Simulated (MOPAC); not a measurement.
## Geometry relaxation of C$_{3}$H$_{8}$OSi (charge +1) (part 1 of 2)

- system: C$_{3}$H$_{8}$OSi, charge +1, multiplicity 2
- method: PM3, unrestricted (MOPAC 23.2.5)

The geometry was optimised with PM3.

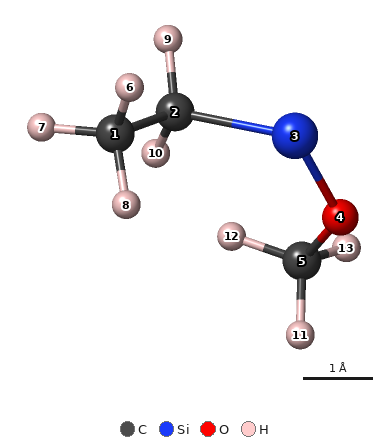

Fig. 1: The starting structure (ball-and-stick view, seen at a tilt; atoms are numbered from 1 in the order of the input).

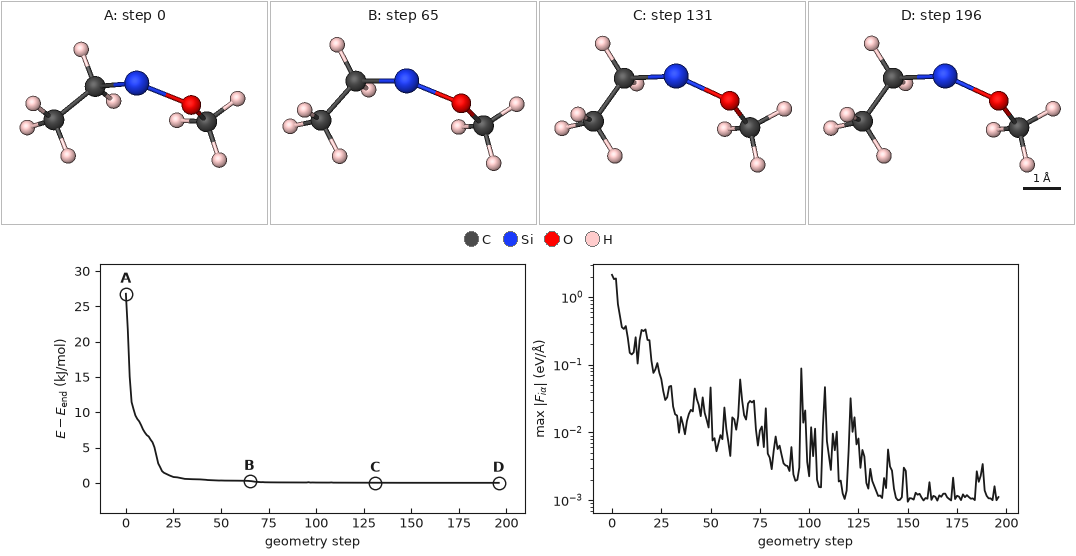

Fig. 2: Frames of the relaxation (ball-and-stick view, seen at a tilt) above the curves, on which the letters mark them (steps are counted from 0).

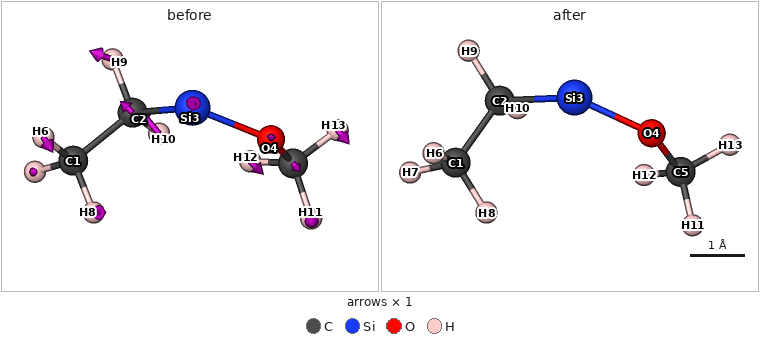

Fig. 3: Before (left) and after (right) the relaxation, at one scale (ball-and-stick view, seen at a tilt). The pink arrows give the displacements, at true length. Over 196 geometry steps the energy falls by 26.8 kJ/mol. Largest force component: 2.1 eV/Å at the start, 0.0011 eV/Å at the end. The largest move after the best rigid fit is that of H10, 0.65 Å. Largest moves by element: H 0.65 Å, Si 0.44 Å, C 0.33 Å, O 0.15 Å. Distances before and after: C2–Si3 1.888 → 1.821 Å, Si3–O4 1.645 → 1.602 Å, O4–C5 1.388 → 1.403 Å, C1–C2 1.505 → 1.511 Å. Among the angles that change: C2–Si3–O4 108.1° → 129.6°, Si3–C2–H10 113.9° → 111.9°. (Atoms are counted from 1 in the order of the input.)

The input and output of the run follow.

## Input (mol.mop)
```
PM3 GNORM=0.05 CYCLES=300 UHF DOUBLET CHARGE=1 DISP THREADS=1 AUX(PRECISION=6)
C3H8OSi

C     -1.216528 +1     1.509942 +1     0.375769 +1
C      0.218540 +1     1.091813 +1     0.202976 +1
Si     0.447349 +1    -0.221724 +1     1.539728 +1
O      0.856040 +1    -1.633825 +1     0.802286 +1
C      1.057457 +1    -1.866367 +1    -0.550873 +1
H     -1.388117 +1     1.970878 +1     1.359249 +1
H     -1.530740 +1     2.239078 +1    -0.383588 +1
H     -1.900213 +1     0.650560 +1     0.295110 +1
H      0.906363 +1     1.939256 +1     0.364816 +1
H      0.417111 +1     0.727447 +1    -0.823573 +1
H      0.366441 +1    -2.657094 +1    -0.861644 +1
H      0.885768 +1    -0.964439 +1    -1.162819 +1
H      2.089027 +1    -2.208877 +1    -0.684712 +1
```

Launch command:
```bash
mopac mol.mop
```

## Output
```
MOPAC v23.2.5
PM3 CALCULATION RESULTS

 *  PM3        - The PM3 Hamiltonian to be used
 *  DOUBLET    - SPIN STATE DEFINED AS A DOUBLET
 *  UHF        - UNRESTRICTED HARTREE-FOCK CALCULATION
 *
 *
 *
 *                 CHARGE ON SYSTEM = +1
 *
 *
 *
 *  THREADS=1  - MULTI-THREADING NOT USED
 *  CYCLES=    - DO A MAXIMUM OF 300 STEPS
 *  GNORM      - EXIT WHEN GRADIENT NORM DROPS BELOW 0.050
 *  AUX        - OUTPUT AUXILIARY INFORMATION
 *  DISP       - PRINT DISPERSION AND HYDROGEN BOND ENERGIES
PM3 GNORM=0.05 CYCLES=300 UHF DOUBLET CHARGE=1 DISP THREADS=1 AUX(PRECISION=6)
 C3H8OSi

   ATOM   CHEMICAL          X               Y               Z
  NUMBER   SYMBOL      (ANGSTROMS)     (ANGSTROMS)     (ANGSTROMS)

     1       C         -1.21652800  *   1.50994200  *   0.37576900  *
     2       C          0.21854000  *   1.09181300  *   0.20297600  *
     3      Si          0.44734900  *  -0.22172400  *   1.53972800  *
     4       O          0.85604000  *  -1.63382500  *   0.80228600  *
     5       C          1.05745700  *  -1.86636700  *  -0.55087300  *
     6       H         -1.38811700  *   1.97087800  *   1.35924900  *
     7       H         -1.53074000  *   2.23907800  *  -0.38358800  *
     8       H         -1.90021300  *   0.65056000  *   0.29511000  *
     9       H          0.90636300  *   1.93925600  *   0.36481600  *
    10       H          0.41711100  *   0.72744700  *  -0.82357300  *
    11       H          0.36644100  *  -2.65709400  *  -0.86164400  *
    12       H          0.88576800  *  -0.96443900  *  -1.16281900  *
    13       H          2.08902700  *  -2.20887700  *  -0.68471200  *

          CARTESIAN COORDINATES

    NO.       ATOM           X           Y           Z

     1         C         -1.2165      1.5099      0.3758
     2         C          0.2185      1.0918      0.2030
     3        Si          0.4473     -0.2217      1.5397
     4         O          0.8560     -1.6338      0.8023
     5         C          1.0575     -1.8664     -0.5509
     6         H         -1.3881      1.9709      1.3592
     7         H         -1.5307      2.2391     -0.3836
     8         H         -1.9002      0.6506      0.2951
     9         H          0.9064      1.9393      0.3648
    10         H          0.4171      0.7274     -0.8236
    11         H          0.3664     -2.6571     -0.8616
    12         H          0.8858     -0.9644     -1.1628
    13         H          2.0890     -2.2089     -0.6847

           Empirical Formula: C3 H8 O Si  =    13 atoms

      MOLECULAR POINT GROUP   :   C1

 DOUBLET STATE CALCULATION

          UHF CALCULATION, NO. OF ALPHA ELECTRONS =   15
                           NO. OF BETA  ELECTRONS =   14

          Geometry optimization using EF

          DIAGONAL MATRIX USED AS START HESSIAN

 CYCLE:     1 TIME:   0.004 TIME LEFT:  2.00D  GRAD.:    70.106 HEAT:  122.0897
 CYCLE:     2 TIME:   0.004 TIME LEFT:  2.00D  GRAD.:    80.348 HEAT:  120.8820
 CYCLE:     3 TIME:   0.004 TIME LEFT:  2.00D  GRAD.:    56.724 HEAT:  119.2796
 CYCLE:     4 TIME:   0.004 TIME LEFT:  2.00D  GRAD.:    29.749 HEAT:  118.4215
 CYCLE:     5 TIME:   0.004 TIME LEFT:  2.00D  GRAD.:    23.467 HEAT:  118.1846
 CYCLE:     6 TIME:   0.008 TIME LEFT:  2.00D  GRAD.:    14.249 HEAT:  117.9676
 CYCLE:     7 TIME:   0.000 TIME LEFT:  2.00D  GRAD.:    15.709 HEAT:  117.8490
 CYCLE:     8 TIME:   0.004 TIME LEFT:  2.00D  GRAD.:    15.025 HEAT:  117.7680
 CYCLE:     9 TIME:   0.004 TIME LEFT:  2.00D  GRAD.:    12.176 HEAT:  117.6406
 CYCLE:    10 TIME:   0.004 TIME LEFT:  2.00D  GRAD.:     8.702 HEAT:  117.4946
[... 177 lines of further cycles ...]
 CYCLE:   188 TIME:   0.004 TIME LEFT:  2.00D  GRAD.:     0.126 HEAT:  115.6871
 CYCLE:   189 TIME:   0.004 TIME LEFT:  2.00D  GRAD.:     0.138 HEAT:  115.6872
 CYCLE:   190 TIME:   0.000 TIME LEFT:  2.00D  GRAD.:     0.079 HEAT:  115.6870
 CYCLE:   191 TIME:   0.004 TIME LEFT:  2.00D  GRAD.:     0.070 HEAT:  115.6870
 CYCLE:   192 TIME:   0.004 TIME LEFT:  2.00D  GRAD.:     0.067 HEAT:  115.6870
 CYCLE:   193 TIME:   0.000 TIME LEFT:  2.00D  GRAD.:     0.067 HEAT:  115.6870
 CYCLE:   194 TIME:   0.004 TIME LEFT:  2.00D  GRAD.:     0.071 HEAT:  115.6870
 CYCLE:   195 TIME:   0.004 TIME LEFT:  2.00D  GRAD.:     0.096 HEAT:  115.6870
 CYCLE:   196 TIME:   0.000 TIME LEFT:  2.00D  GRAD.:     0.068 HEAT:  115.6870
 CYCLE:   197 TIME:   0.004 TIME LEFT:  2.00D  GRAD.:     0.069 HEAT:  115.6870

 HEAT OF FORMATION IS ESSENTIALLY STATIONARY

 -------------------------------------------------------------------------------
 PM3 GNORM=0.05 CYCLES=300 UHF DOUBLET CHARGE=1 DISP THREADS=1 AUX(PRECISION=6)
 C3H8OSi

     GEOMETRY OPTIMISED USING EIGENVECTOR FOLLOWING (EF).
     SCF FIELD WAS ACHIEVED

                              PM3 CALCULATION

          FINAL HEAT OF FORMATION =        115.68701 KCAL/MOL =     484.03445 KJ/MOL

          TOTAL ENERGY            =     -19324.26315 KCAL/MOL = ELECTRONIC ENERGY + CORE-CORE REPULSION
          ENERGY OF ATOMS         =      19439.95016 KCAL/MOL
                              SUM =        115.68701 KCAL/MOL
          DISPERSION ENERGY       =          0.00000 KCAL/MOL
                              SUM =        115.68701 KCAL/MOL = FINAL HEAT OF FORMATION

          TOTAL ENERGY            =       -837.97936 EV
          ELECTRONIC ENERGY       =      -2902.02757 EV
          CORE-CORE REPULSION     =       2064.04820 EV
          COSMO AREA              =        136.59 SQUARE ANGSTROMS
          COSMO VOLUME            =        129.51 CUBIC ANGSTROMS

          GRADIENT NORM           =          0.06913          =       0.01917 PER ATOM
          IONIZATION POTENTIAL    =         13.199736 EV
          ALPHA SOMO LUMO (EV)    =        -13.200 -6.346
          BETA  SOMO LUMO (EV)    =        -15.264 -6.941
          NO. OF ALPHA ELECTRONS  =         15
          NO. OF BETA  ELECTRONS  =         14
          MOLECULAR WEIGHT        =         88.1811         POINT GROUP:  C1

          MOLECULAR DIMENSIONS (Angstroms)

            Atom       Atom       Distance
            H    13    H     7     6.02996
            H    11    H     9     3.65803
            H     6    H    10     2.40250

          SCF CALCULATIONS        =        210

          WALL-CLOCK TIME         =      0.707 SECONDS
          COMPUTATION TIME        =      0.371 SECONDS

   ATOM   CHEMICAL          X               Y               Z
  NUMBER   SYMBOL      (ANGSTROMS)     (ANGSTROMS)     (ANGSTROMS)

     1       C         -1.27111580  *   1.42774024  *   0.34955775  *
     2       C          0.23869829  *   1.37474784  *   0.36228997  *
     3      Si          0.61803670  *  -0.12937632  *   1.31663217  *
     4       O          0.88548887  *  -1.62297821  *   0.80431867  *
     5       C          0.96595854  *  -2.09529266  *  -0.51414529  *
     6       H         -1.69014585  *   1.57016253  *   1.35672818  *
     7       H         -1.63018750  *   2.26720230  *  -0.26420131  *
     8       H         -1.71723309  *   0.51448767  *  -0.07353391  *
     9       H          0.66843567  *   2.28124011  *   0.83017940  *
    10       H          0.66148480  *   1.33183888  *  -0.66126981  *
    11       H          0.16761021  *  -2.83454966  *  -0.63599208  *
    12       H          0.85762410  *  -1.29059989  *  -1.25132359  *
    13       H          1.94441407  *  -2.57634760  *  -0.61444415  *

                             CARTESIAN COORDINATES

   1    C       -1.271115802     1.427740239     0.349557749
   2    C        0.238698289     1.374747836     0.362289965
   3   Si        0.618036697    -0.129376321     1.316632166
   4    O        0.885488870    -1.622978207     0.804318675
   5    C        0.965958543    -2.095292659    -0.514145292
   6    H       -1.690145853     1.570162525     1.356728179
   7    H       -1.630187503     2.267202298    -0.264201315
   8    H       -1.717233089     0.514487674    -0.073533910
   9    H        0.668435666     2.281240113     0.830179400
  10    H        0.661484799     1.331838880    -0.661269811
  11    H        0.167610210    -2.834549657    -0.635992084
  12    H        0.857624102    -1.290599892    -1.251323593
  13    H        1.944414070    -2.576347600    -0.614444146

           Empirical Formula: C3 H8 O Si  =    13 atoms

      MOLECULAR POINT GROUP   :   C1

          ALPHA EIGENVALUES
 -42.74709 -38.62195 -31.16530 -27.10917 -22.14584 -20.70144 -20.31670 -19.81451
 -19.25517 -18.26320 -16.71409 -16.50268 -15.84271 -15.55322 -13.19974  -6.34572
  -4.29699  -3.78323  -0.76273  -0.75414  -0.60358  -0.21897   0.20431   0.23937
   0.25268   0.41750   0.48096   0.57505

           BETA EIGENVALUES
 -42.69419 -38.51118 -31.05583 -26.98337 -22.06041 -20.61357 -20.34363 -19.61860
 -19.16475 -18.17284 -16.66527 -16.42568 -15.92359 -15.26444  -6.94061  -5.75891
  -3.93498  -2.99673  -0.69185  -0.66588  -0.51271  -0.14141   0.22343   0.26607
   0.28379   0.45397   0.58027   0.60036

              NET ATOMIC CHARGES AND DIPOLE CONTRIBUTIONS
```
